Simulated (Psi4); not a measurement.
C₃H₆F₂: single-point calculation

System: C₃H₆F₂.
Method: r2SCAN/aug-cc-pVDZ, RKS (Psi4 1.11).

The geometry comes from this level: PBE0-D4/def2-TZVP.

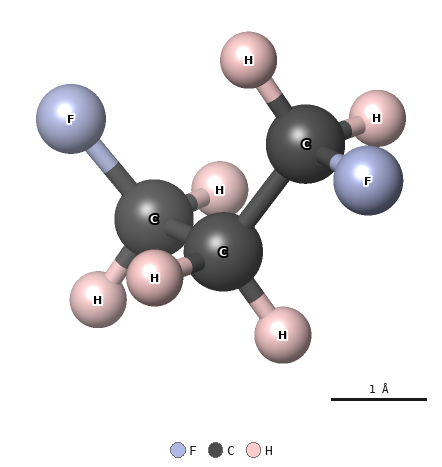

**Figure 1.** The structure as given in the input (ball-and-stick view, seen at an oblique angle).

## Input file (c3h6f2.inp)
```
memory 1600 mb

molecule {
  0 1
  F     -1.964400     1.432700    -0.107100
  C     -0.715300     1.000700     0.300600
  C     -0.375000    -0.298800    -0.387800
  C      0.967500    -0.838200     0.034700
  F      1.975600     0.040200    -0.331200
  H     -0.744500     0.875300     1.388600
  H      0.008000     1.781800     0.054100
  H     -0.388200    -0.154300    -1.471600
  H     -1.138100    -1.046200    -0.147100
  H      1.026200    -0.968100     1.120800
  H      1.173400    -1.798000    -0.445900
  symmetry c1
}

set {
  basis    aug-cc-pVDZ
  scf_type df
  guess    sadno
}

e_tot = energy('r2scan')
```

Command:
```bash
psi4 -i c3h6f2.inp -o c3h6f2.out -n 1
```

## Output
```
Psi4 1.11 release

   => Loading Basis Set <=

    Name: AUG-CC-PVDZ
    Role: ORBITAL
    Keyword: BASIS

         ---------------------------------------------------------
                                   SCF
                              RKS Reference
                        1 Threads,   1525 MiB Core
         ---------------------------------------------------------

  ==> Geometry <==

    Molecular point group: c1
    Full point group: C1

    Geometry (in Angstrom), charge = 0, multiplicity = 1:

       Center              X                  Y                   Z               Mass
    ------------   -----------------  -----------------  -----------------  -----------------
         F           -1.947852645350     1.120028503469    -0.001480316900    18.998403162730
         C           -0.698752645350     0.688028503469     0.406219683100    12.000000000000
         C           -0.358452645350    -0.611471496531    -0.282180316900    12.000000000000
         C            0.984047354650    -1.150871496531     0.140319683100    12.000000000000
         F            1.992147354650    -0.272471496531    -0.225580316900    18.998403162730
         H           -0.727952645350     0.562628503469     1.494219683100     1.007825032230
         H            0.024547354650     1.469128503469     0.159719683100     1.007825032230
         H           -0.371652645350    -0.466971496531    -1.365980316900     1.007825032230
         H           -1.121552645350    -1.358871496531    -0.041480316900     1.007825032230
         H            1.042747354650    -1.280771496531     1.226419683100     1.007825032230
         H            1.189947354650    -2.110671496531    -0.340280316900     1.007825032230

  Running in c1 symmetry.

  Rotational constants: A =      0.46341  B =      0.07809  C =      0.07217 [cm^-1]
  Rotational constants: A =  13892.57519  B =   2341.18654  C =   2163.49063 [MHz]
  Nuclear repulsion =  184.503528916065250

  Charge       = 0
  Multiplicity = 1
  Electrons    = 42
  Nalpha       = 21
  Nbeta        = 21

  ==> Algorithm <==

  SCF Algorithm Type is DF.
  DIIS enabled.
  MOM disabled.
  Fractional occupation disabled.
  Guess Type is SADNO.
  Energy threshold   = 1.00e-06
  Density threshold  = 1.00e-06
  Integral threshold = 1.00e-12

  ==> Primary Basis <==

  Basis Set: AUG-CC-PVDZ
    Blend: AUG-CC-PVDZ
    Number of shells: 75
    Number of basis functions: 169
    Number of Cartesian functions: 179
    Spherical Harmonics?: true
    Max angular momentum: 2

  ==> DFT Potential <==

   => LibXC <=

    Version 7.1.2

   => Composite Functional: R2SCAN <=

    r2SCAN Meta-GGA XC Functional  (0.1021/acs.jpclett.0c02405)

    Deriv               =              1
    GGA                 =           TRUE
    Meta                =           TRUE

    Exchange Hybrid     =          FALSE
    MP2 Hybrid          =          FALSE

   => Exchange Functionals <=

    1.0000   XC_MGGA_X_R2SCAN

   => Correlation Functionals <=

    1.0000   XC_MGGA_C_R2SCAN

   => LibXC Density Thresholds  <==

    XC_MGGA_C_R2SCAN:  1.00E-15
    XC_MGGA_X_R2SCAN:  1.00E-11

   => Molecular Quadrature <=

    Radial Scheme          =       TREUTLER
    Pruning Scheme         =           NONE
    Nuclear Scheme         =       TREUTLER

    Blocking Scheme        =         OCTREE
    BS radius alpha        =              1
    Pruning alpha          =              1
    Radial Points          =             75
    Spherical Points       =            302
    Total Points           =         236976
    Total Blocks           =           1796
    Max Points             =            256
    Max Functions          =            169
    Weights Tolerance      =       1.00E-15

   => Loading Basis Set <=

    Name: (AUG-CC-PVDZ AUX)
    Role: JKFIT
    Keyword: DF_BASIS_SCF

  ==> Integral Setup <==

  DFHelper Memory: AOs need 0.139 GiB; user supplied 0.139 GiB.
  SCF_SUBTYPE=INCORE selected. In-core MEM_DF algorithm will be used.
  Using in-core AOs.

  ==> MemDFJK: Density-Fitted J/K Matrices <==

    J tasked:                   Yes
    K tasked:                    No
    wK tasked:                   No
    Memory [MiB]:               142
    Algorithm:                 Core
    Schwarz Cutoff:           1E-12
    Mask sparsity (%):       0.9383
    Fitting Condition:        1E-10

   => Auxiliary Basis Set <=

  Basis Set: (AUG-CC-PVDZ AUX)
    Blend: AUG-CC-PVDZ-JKFIT
    Number of shells: 212
    Number of basis functions: 622
    Number of Cartesian functions: 715
    Spherical Harmonics?: true
    Max angular momentum: 3

  Cached 33.4% of DFT collocation blocks in 0.889 [GiB].

  Minimum eigenvalue in the overlap matrix is 6.8150785776E-05.
  Reciprocal condition number of the overlap matrix is 5.0791786965E-06.
    Using symmetric orthogonalization.

  ==> Pre-Iterations <==

   -------------------------------------------------------
    Irrep   Nso     Nmo     Nalpha   Nbeta   Ndocc  Nsocc
   -------------------------------------------------------
     A        169     169      21      21      21       0
   -------------------------------------------------------
    Total     169     169      21      21      21       0
   -------------------------------------------------------

  ==> Iterations <==

                           Total Energy        Delta E     RMS |[F,P]|

   @DF-RKS iter   1:  -315.68888707503208   -3.15689e+02   1.22571e-02 ADIIS/DIIS
   @DF-RKS iter   2:  -314.42358380798754    1.26530e+00   1.68152e-02 ADIIS/DIIS
   @DF-RKS iter   3:  -317.29086547603760   -2.86728e+00   4.59434e-03 ADIIS/DIIS
   @DF-RKS iter   4:  -317.43228335703469   -1.41418e-01   2.41515e-03 ADIIS/DIIS
   @DF-RKS iter   5:  -317.48583749232489   -5.35541e-02   4.11924e-04 ADIIS/DIIS
   @DF-RKS iter   6:  -317.48825984422649   -2.42235e-03   7.58685e-05 DIIS
   @DF-RKS iter   7:  -317.48832870584624   -6.88616e-05   2.39452e-05 DIIS
   @DF-RKS iter   8:  -317.48833580887998   -7.10303e-06   6.33606e-06 DIIS
   @DF-RKS iter   9:  -317.48833621783899   -4.08959e-07   2.18697e-06 DIIS
   @DF-RKS iter  10:  -317.48833625710961   -3.92706e-08   7.43140e-07 DIIS
  Energy and wave function converged.

  ==> Post-Iterations <==

   Electrons on quadrature grid:
      Ntotal   =   41.9999984022 ; deviation = -1.598e-06

    Orbital Energies [Eh]
    ---------------------

    Doubly Occupied:

       1A    -24.505290     2A    -24.499647     3A    -10.133030
       4A    -10.124661     5A    -10.062410     6A     -1.166774
       7A     -1.161221     8A     -0.774259     9A     -0.663980
      10A     -0.585484    11A     -0.488915    12A     -0.483940
      13A     -0.463786    14A     -0.451111    15A     -0.426293
      16A     -0.400597    17A     -0.367170    18A     -0.330918
      19A     -0.312902    20A     -0.303124    21A     -0.295625

    Virtual:

      22A      0.004819    23A      0.020120    24A      0.025905
      25A      0.026603    26A      0.051710    27A      0.056460
      28A      0.061236    29A      0.064823    30A      0.083408
      31A      0.104115    32A      0.106986    33A      0.110424
      34A      0.111417    35A      0.120772    36A      0.127402
      37A      0.129532    38A      0.138835    39A      0.141235
      40A      0.157659    41A      0.165074    42A      0.177454
      43A      0.192192    44A      0.196938    45A      0.215518
      46A      0.230283    47A      0.240162    48A      0.251870
      49A      0.268903    50A      0.288226    51A      0.306681
      52A      0.319461    53A      0.327177    54A      0.327983
      55A      0.332562    56A      0.345111    57A      0.348648
      58A      0.351605    59A      0.367800    60A      0.385227
      61A      0.386846    62A      0.396897    63A      0.406030
      64A      0.425475    65A      0.432134    66A      0.454597
      67A      0.473952    68A      0.480450    69A      0.496135
      70A      0.517633    71A      0.526709    72A      0.530881
      73A      0.554230    74A      0.578458    75A      0.581675
      76A      0.610772    77A      0.621860    78A      0.650570
      79A      0.664350    80A      0.666948    81A      0.677013
      82A      0.696869    83A      0.699373    84A      0.704706
      85A      0.728397    86A      0.742709    87A      0.758750
      88A      0.790086    89A      0.795832    90A      0.807348
      91A      0.826748    92A      0.841069    93A      0.904185
      94A      0.933070    95A      0.966809    96A      0.984127
      97A      1.038284    98A      1.055306    99A      1.133359
     100A      1.161145   101A      1.188289   102A      1.212389
     103A      1.230272   104A      1.268808   105A      1.285864
     106A      1.337620   107A      1.354864   108A      1.378604
     109A      1.385379   110A      1.410921   111A      1.433507
     112A      1.459186   113A      1.495902   114A      1.525266
     115A      1.535716   116A      1.570860   117A      1.602113
     118A      1.612958   119A      1.634501   120A      1.657349
     121A      1.688985   122A      1.695400   123A      1.729312
     124A      1.770244   125A      1.789695   126A      1.806310
     127A      1.827647   128A      1.857910   129A      1.875048
     130A      1.900118   131A      1.910257   132A      1.939299
     133A      1.971093   134A      1.988576   135A      1.999350
     136A      2.046410   137A      2.081731   138A      2.104995
     139A      2.172686   140A      2.196700   141A      2.233410
     142A      2.303510   143A      2.334645   144A      2.362498
     145A      2.383017   146A      2.460805   147A      2.484415
     148A      2.531358   149A      2.549438   150A      2.587885
     151A      2.619121   152A      2.708866   153A      2.757999
     154A      2.799261   155A      2.824735   156A      2.907418
     157A      2.913133   158A      3.290268   159A      3.462081
     160A      4.603036   161A      4.619247   162A      4.634091
     163A      4.647616   164A      4.707512   165A      4.716929
     166A      4.735363   167A      4.740170   168A      4.741432
     169A      4.754090

    Final Occupation by Irrep:
              A
    DOCC [    21 ]
    NA   [    21 ]
    NB   [    21 ]

  @DF-RKS Final Energy:  -317.48833625710961

   => Energetics <=

    Nuclear Repulsion Energy =            184.5035289160652496
    One-Electron Energy =                -802.4626598632638661
    Two-Electron Energy =                 339.7754116469266137
    DFT Exchange-Correlation Energy =     -39.3046169568375348
    Empirical Dispersion Energy =           0.0000000000000000
    VV10 Nonlocal Energy =                  0.0000000000000000
    Total Energy =                       -317.4883362571096086

Computation Completed

Properties will be evaluated at   0.000000,   0.000000,   0.000000 [a0]

Properties computed using the SCF density matrix

 Multipole Moments:

 ------------------------------------------------------------------------------------
     Multipole            Electronic (a.u.)      Nuclear  (a.u.)        Total (a.u.)
 ------------------------------------------------------------------------------------

 L = 1.  Multiply by 2.5417464519 to convert [e a0] to [Debye]
 Dipole X            :          0.0976191           -0.0079578            0.0896613
 Dipole Y            :          3.0968151           -3.7858827           -0.6890677
 Dipole Z            :         -0.9722830            1.2759935            0.3037105
 Magnitude           :                                                    0.7583492

 ------------------------------------------------------------------------------------

	total time  =         35 seconds =       0.58 minutes

    Psi4 run time: 0:00:34.61
```

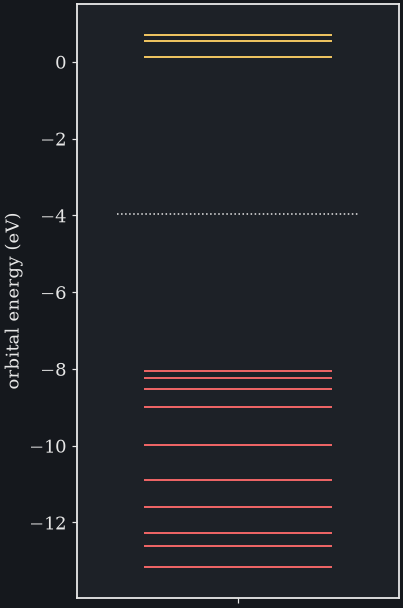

**Figure 2.** Orbital energies near the frontier; the dotted line parts filled from empty levels, and levels within 0.02 eV of each other stand side by side. Highest filled −8.04 eV, lowest empty 0.13 eV, 8.17 eV apart.

## Summary

| quantity | value |
| --- | --- |
| outcome | converged |
| total energy | −317.488336 hartree |
| basis functions | 169 |
| HOMO | −8.04 eV |
| LUMO | 0.13 eV |
| dipole moment | 1.93 D |
| hardware | 1 thread of Intel Xeon (Sapphire Rapids), 16 GiB of memory available, shared host |
| wall time | 36 s |
| peak memory | 1.3 GiB |
